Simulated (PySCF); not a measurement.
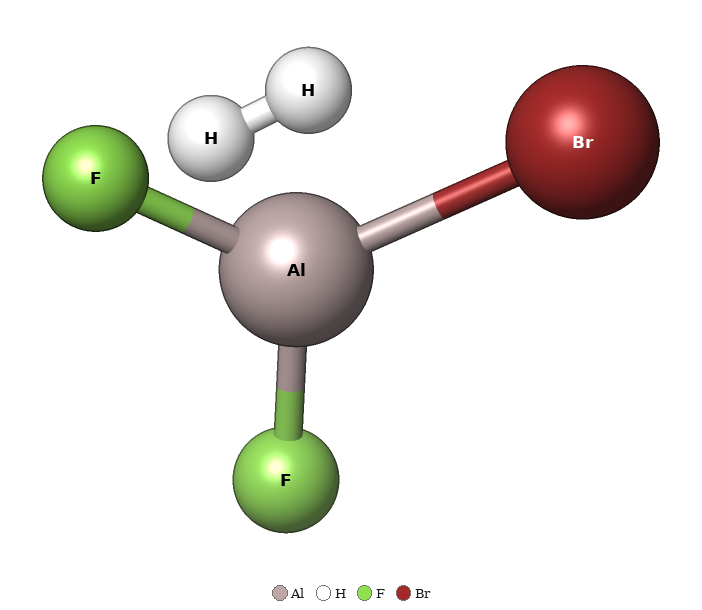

Computed geometry: PBE0-D4/def2-TZVP optimisation. No frequency run is at hand to confirm it as a minimum. Properties computed with RHF-CCSD(T), frozen core/def2-TZVPP, density fitting (PySCF 2.14.0).

**What is the T1 diagnostic?**

0.010.

Timing: the CCSD(T)/def2-TZVPP run behind this (6 atoms in its input) took 1.8 min (wall time) on 4 threads of AMD EPYC 9R45. The host was shared, so the time is rough.
